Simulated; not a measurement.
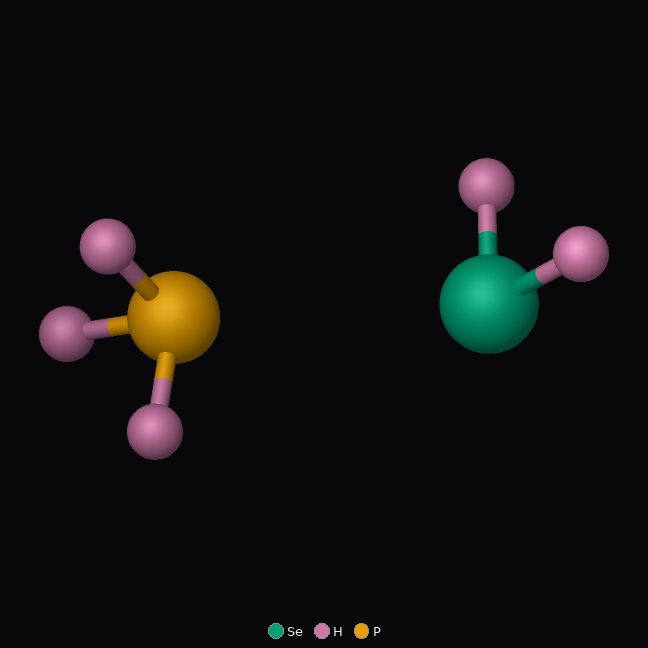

Geometry: a pair of rigid molecules at a changed separation. Level of theory: RKS PBE-D4/def2-TZVPPD.

Predict the main results.

The species is H₅PSe (`P.[SeH2]`).
- dispersion correction: −8.4 kJ/mol

The PBE-D4/def2-TZVPPD run behind this (7 atoms in its input) took 2 s on 2 threads (processor not recorded). The program was a development build.
